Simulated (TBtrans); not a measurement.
# Nine atomic layers of InP(001), P-terminated, between Ag(100) leads: one junction, two ways to compute it

The conductance of nine atomic layers of InP(001), P-terminated, between Ag(100) leads, counted for one cell of the surface net, at zero bias, for electrons of each energy, on one geometry (PBE, SIESTA), by DZP basis; SZP basis. SZ, SZP and DZP are atomic-orbital bases of growing size. To fit on one net, parts of the stack are strained in the plane by up to 1.5 %. Spin–orbit coupling is left out. Both spins are treated alike.

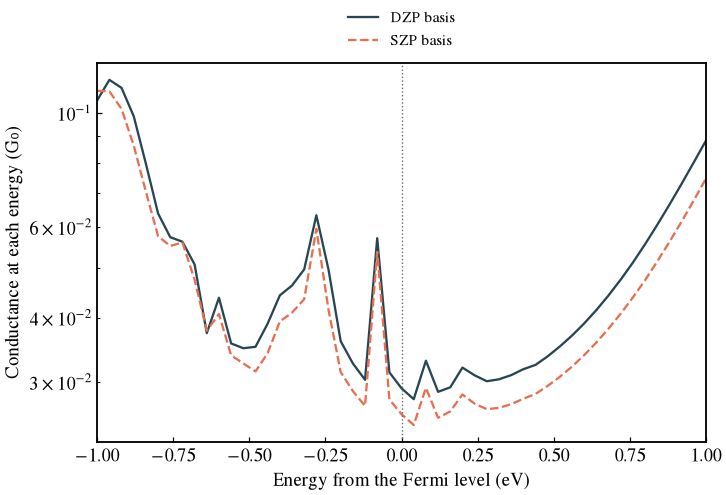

| run | conductance at the Fermi level (G₀ = 2e²/h) |
| --- | --- |
| DZP basis | 0.0292 |
| SZP basis | 0.0260 |

At the Fermi level the conductances lie within 13 % of each other. Elsewhere in the window they part by up to a factor of 1.2. Peaks and dips narrower than the step between energies can be missed or misdrawn. PBE makes the gap of a semiconductor too small, which as a rule lets too much through.

Wall times in the study that this comes from, which may hold more runs than are used here (TBtrans, transmission, PBE, In4Ag26P5, 35 atoms, k-mesh 6×6×2, transverse mesh 12×12), all on 4 MPI ranks of Arm Neoverse V1, shared host:

| basis | wall time |
| --- | --- |
| DZP | 6.2 min |
| SZP | 2.1 min |

Each time is that of one step. Some steps read the files of earlier runs, which need not all be listed here.
